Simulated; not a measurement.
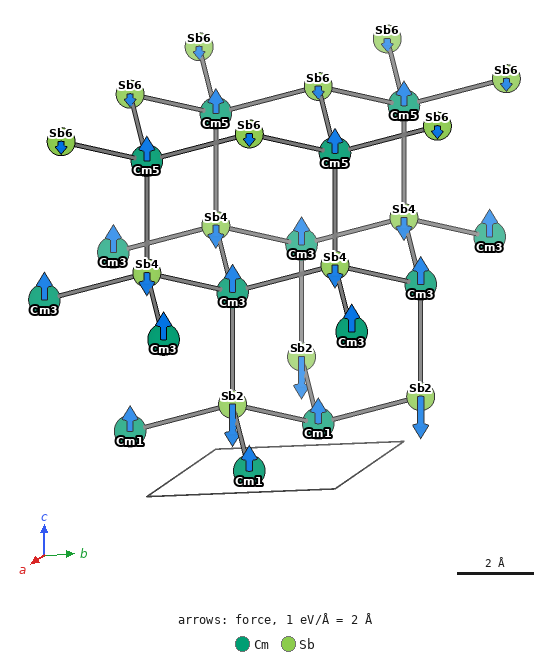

Starting geometry of a slab of composition CmSb (cut from the F-43m phase) with the computed forces as blue arrows. Style: ball-and-stick. Shown: the cell of the calculation, outlined in the plane, without the vacuum, slightly off an axis.

The slab is the (1 1 1) face of CmSb.

These are results of DFT PBE+U, scalar-relativistic, plane waves, PAW, not measurements. (plane-wave cutoff 420 eV; k-point mesh 6 × 6 × 1; occupations gaussian; smearing width 0.05 eV; U Cm 4.0 eV; collinear spin; dipole correction; atoms relaxed in a fixed cell; force threshold 0.02 eV/Å; at most 60 steps)

Question: What follows when this structure is relaxed?

Answer: It isn't relaxed: the largest force vector, on Sb2, is 0.59 eV/Å. The final displacements follow the starting forces only in part (cosine between the two patterns 0.51). After 4 geometry steps the energy has fallen by 80.3 meV per cell of the calculation. Largest force component: 0.59 eV/Å at the start, 0.011 eV/Å at the end. The atom that moves furthest relative to the structure's centre is Cm1 (0.32 Å along the normal (+c)). Largest moves by element: Cm 0.32 Å, Sb 0.16 Å. The lattice vectors keep their values. Near-neighbour distances that change, for instance: Cm1–Sb2 3.078 → 2.978 Å, Sb2–Cm3 3.078 → 3.134 Å, Cm3–Sb4 3.078 → 3.040 Å, Sb4–Cm5 3.078 → 3.114 Å. Among the angles between lasting bonds that change: Cm1–Sb2–Cm3 109.5° → 103.0°, Sb2–Cm1–Sb2 109.5° → 115.1°, Cm1–Sb2–Cm1 109.5° → 115.1°. The run may lie on a higher electronic state than the lowest, so the end point isn't shown to be the ground-state structure.

Time and hardware: the PBE+U relaxation behind this (6 atoms in its input) took 63 s of wall time on 4 threads of Intel Xeon 6975P-C (Granite Rapids), with a peak memory of 1.5 GiB. Launch command: `dft run input.yaml --threads 4 --pin off --max-ram 10240MiB --backend cpu --events-out ev --progress --plain --runs-dir out`. The host was shared, and the program was a development build.
